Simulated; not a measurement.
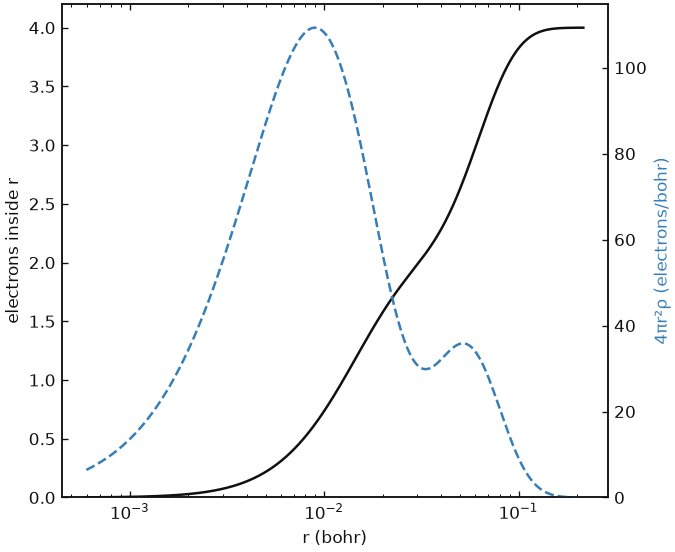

Po⁸⁰⁺ (Z = 84, 4 electrons); electrons: [He] 2s2. Method: scalar-relativistic Kohn-Sham, SCAN, spin-unpolarised, spherical densities, finite nucleus; computed with the in-house radial solver.

The plot shows the number of electrons inside radius r (solid) and the radial density 4πr²ρ (dashed).

Q: Read the plot.

Answer: The count levels off at 4 electrons. Half of them lie within 0.0307 bohr, 90 % within 0.0833 bohr and 99 % within 0.127 bohr. The radial density has a minimum at 0.0334 bohr, where the count stands at 2.1; this parts the shells that the density resolves.

The run behind this took 0.03 s on one thread (processor not recorded).
